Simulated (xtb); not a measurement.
# Run report: C2H10BOSi (charge −1), frequency calculation (part 1 of 2)

System: C2H10BOSi, charge −1, SMILES [BH3-]C[SiH2]OC.
Method: GFN2-xTB (xtb 6.7.1 later snapshot).

The geometry was optimised with GFN2-xTB.

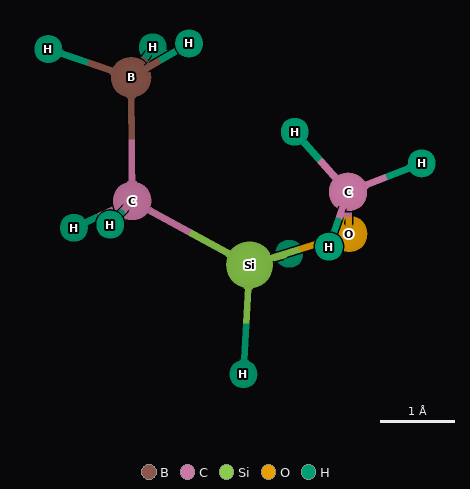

*The structure as given in the input (ball-and-stick view, seen at a tilt).*

Bond lengths as drawn: B–C 1.68 Å, B–H 1.22 to 1.23 Å, C–H 1.09 to 1.10 Å, C–O 1.39 Å, C–Si 1.87 Å, H–Si 1.47 to 1.50 Å and O–Si 1.65 Å.

Input file (mol.coord)
```
$coord
     -2.786098814581      1.819485004573      1.585895958308  b
      0.245286450976      1.124727194855      2.240704957753  c
      1.504940091129     -1.979847163509      1.116280119078  si
      1.242532721464     -2.612716442646     -1.929240297892  o
      0.988685811143     -0.787203211735     -3.796081839148  c
     -3.280942497575      3.879362069461      2.512768827915  h
     -3.122583448332      1.952011497693     -0.706171755511  h
     -4.191412544420      0.224631744434      2.469210640742  h
      1.434491101203      2.637925389149      1.458169369545  h
      0.506087553436      1.233480933327      4.292720761961  h
      4.292399508520     -2.241574231770      1.586141622705  h
      0.403210863211     -4.327756284312      2.113942129313  h
     -0.434958262105      0.610305949209     -3.261742880149  h
      0.410826459494     -1.723751479100     -5.549256354009  h
      2.787535006435      0.190956824893     -4.133360157871  h
$end
```

File xcontrol
```
$symmetry
   desy=0.0001
$end
```

Launched with:
```bash
xtb mol.coord --chrg -1 --hess -I xcontrol | tee xtb.out
```

What the program printed
```
* xtb version 6.7.1
   ID    Z sym.   atoms
    1    5 b      1
    2    6 c      2, 5
    3   14 si     3
    4    8 o      4
    5    1 h      6-15

           -------------------------------------------------
          |                Calculation Setup                |
           -------------------------------------------------

          program call               : xtb mol.coord --chrg -1 --hess -I xcontrol
          coordinate file            : mol.coord
          omp threads                :                     1

           -------------------------------------------------
          |                 G F N 2 - x T B                 |
           -------------------------------------------------

      * Hamiltonian:
        H0-scaling (s, p, d)           1.850000    2.230000    2.230000
        zeta-weighting                 0.500000
      * Dispersion:
        s8                             2.700000
        a1                             0.520000
        a2                             5.000000
        s9                             5.000000
      * Repulsion:
        kExp                           1.500000    1.000000
        rExp                           1.000000
      * Coulomb:
        alpha                          2.000000
        third order                    shell-resolved
        anisotropic                    true
        a3                             3.000000
        a5                             4.000000
        cn-shift                       1.200000
        cn-exp                         4.000000
        max-rad                        5.000000

          ...................................................
          :                      SETUP                      :
          :.................................................:
          :  # basis functions                  36          :
          :  # atomic orbitals                  35          :
          :  # shells                           21          :
          :  # electrons                        32          :
          :  max. iterations                   250          :
          :  Hamiltonian                  GFN2-xTB          :
          :  restarted?                      false          :
          :  GBSA solvation                  false          :
          :  PC potential                    false          :
          :  electronic temp.          300.0000000     K    :
          :  accuracy                    1.0000000          :
          :  -> integral cutoff          0.2500000E+02      :
          :  -> integral neglect         0.1000000E-07      :
          :  -> SCF convergence          0.1000000E-05 Eh   :
          :  -> wf. convergence          0.1000000E-03 e    :
          :  Broyden damping             0.4000000          :
          :  net charge                         -1          :
          :  unpaired electrons                  0          :
          ...................................................

 iter      E             dE          RMSdq      gap      omega  full diag
   1    -16.4971125 -0.164971E+02  0.796E+00    6.11       0.0  T
   2    -16.7754086 -0.278296E+00  0.487E+00    5.39       1.0  T
   3    -16.7845066 -0.909800E-02  0.292E+00    5.09       1.0  T
   4    -16.7871112 -0.260468E-02  0.132E+00    4.82       1.0  T
   5    -16.7965330 -0.942177E-02  0.745E-01    4.79       1.0  T
   6    -16.7974841 -0.951079E-03  0.179E-01    4.97       1.0  T
   7    -16.7975526 -0.684961E-04  0.133E-01    4.91       1.0  T
   8    -16.7975660 -0.133680E-04  0.475E-02    4.96       1.0  T
   9    -16.7975760 -0.100632E-04  0.196E-02    4.94       1.3  T
  10    -16.7975794 -0.340985E-05  0.540E-03    4.95       4.8  T
  11    -16.7975795 -0.118726E-06  0.195E-03    4.95      13.2  T
  12    -16.7975796 -0.249533E-07  0.676E-04    4.95      38.2  T
  13    -16.7975796  0.142074E-08  0.494E-04    4.95      52.3  T

   *** convergence criteria satisfied after 13 iterations ***

         #    Occupation            Energy/Eh            Energy/eV
      -------------------------------------------------------------
         1        2.0000           -0.5891518             -16.0316
       ...           ...                  ...                  ...
        10        2.0000           -0.2692051              -7.3254
        11        2.0000           -0.2682039              -7.2982
        12        2.0000           -0.2519674              -6.8564
        13        2.0000           -0.2300735              -6.2606
        14        2.0000           -0.1783687              -4.8537
        15        2.0000           -0.1755644              -4.7774
        16        2.0000           -0.1724853              -4.6936 (HOMO)
        17                          0.0093346               0.2540 (LUMO)
        18                          0.0226256               0.6157
        19                          0.0275308               0.7492
        20                          0.1466480               3.9905
        21                          0.1620149               4.4086
       ...                                ...                  ...
        35                          0.9180067              24.9802
      -------------------------------------------------------------
                  HL-Gap            0.1818199 Eh            4.9476 eV
             Fermi-level           -0.0815753 Eh           -2.2198 eV

 SCC (total)                   0 d,  0 h,  0 min,  0.006 sec
 SCC setup                      ...        0 min,  0.000 sec (  1.116%)
 Dispersion                     ...        0 min,  0.000 sec (  0.818%)
 classical contributions        ...        0 min,  0.000 sec (  0.148%)
 integral evaluation            ...        0 min,  0.001 sec ( 12.113%)
 iterations                     ...        0 min,  0.003 sec ( 58.760%)
 molecular gradient             ...        0 min,  0.001 sec ( 25.288%)
 printout                       ...        0 min,  0.000 sec (  0.992%)

         :::::::::::::::::::::::::::::::::::::::::::::::::::::
         ::                     SUMMARY                     ::
         :::::::::::::::::::::::::::::::::::::::::::::::::::::
         :: total energy             -16.639155844843 Eh    ::
         :: gradient norm              0.000052427705 Eh/a0 ::
         :: HOMO-LUMO gap              4.947571218395 eV    ::
         ::.................................................::
         :: SCC energy               -16.797553685587 Eh    ::
         :: -> isotropic ES            0.178650204128 Eh    ::
         :: -> anisotropic ES          0.015830939401 Eh    ::
         :: -> anisotropic XC          0.001870946545 Eh    ::
         :: -> dispersion             -0.012664210390 Eh    ::
         :: repulsion energy           0.158397840743 Eh    ::
         :: add. restraining           0.000000000000 Eh    ::
         :: total charge              -1.000000000000 e     ::
         :::::::::::::::::::::::::::::::::::::::::::::::::::::

           -------------------------------------------------
          |                Numerical Hessian                |
           -------------------------------------------------
step length          :   0.00500
SCC accuracy         :   0.30000
Hessian scale factor :   1.00000
frozen atoms in %    :   0.00000    0
RMS gradient         :   0.00005
estimated CPU  time      0.01 min

writing file <hessian>, containing the non-mass-weighted Hessian matrix in atomic units (Eₕ/Bohr²).

 projected vibrational frequencies (cm⁻¹)
eigval :       -0.00    -0.00     0.00     0.00     0.00     0.00
eigval :       47.90    82.82   154.15   161.57   170.86   213.80
eigval :      340.30   473.93   597.51   639.66   647.58   705.42
eigval :      784.94   836.30   851.23   902.99   921.60  1071.09
eigval :     1123.80  1141.45  1151.23  1169.04  1186.09  1267.16
eigval :     1278.27  1417.15  1492.24  1498.71  1503.93  1888.32
eigval :     2065.02  2123.16  2167.92  2234.39  2855.82  2874.86
eigval :     2903.63  2925.53  2941.89
           -------------------------------------------------
          |                Property Printout                |
           -------------------------------------------------

    * Orbital Energies and Occupations

         #    Occupation            Energy/Eh            Energy/eV
      -------------------------------------------------------------
         1        2.0000           -0.5891522             -16.0316
       ...           ...                  ...                  ...
         4        2.0000           -0.3877883             -10.5523
         5        2.0000           -0.3860102             -10.5039
         6        2.0000           -0.3748997             -10.2015
         7        2.0000           -0.3456900              -9.4067
         8        2.0000           -0.2926993              -7.9648
         9        2.0000           -0.2868575              -7.8058
        10        2.0000           -0.2692085              -7.3255
        11        2.0000           -0.2682101              -7.2984
        12        2.0000           -0.2519684              -6.8564
        13        2.0000           -0.2300753              -6.2607
        14        2.0000           -0.1783760              -4.8539
        15        2.0000           -0.1755708              -4.7775
        16        2.0000           -0.1724907              -4.6937 (HOMO)
        17                          0.0093331               0.2540 (LUMO)
        18                          0.0226236               0.6156
        19                          0.0275293               0.7491
        20                          0.1466468               3.9905
        21                          0.1620135               4.4086
        22                          0.2602817               7.0826
        23                          0.2841501               7.7321
        24                          0.3237081               8.8085
        25                          0.3424393               9.3182
        26                          0.3578348               9.7372
        27                          0.3826160              10.4115
       ...                                ...                  ...
        35                          0.9180054              24.9802
      -------------------------------------------------------------
                  HL-Gap            0.1818238 Eh            4.9477 eV
             Fermi-level           -0.0815788 Eh           -2.2199 eV
```

Time and hardware: the xtb run behind this (15 atoms in its input) needed 0.36 s of wall time on one thread of Arm Neoverse V2. The host was shared, so the time is rough.
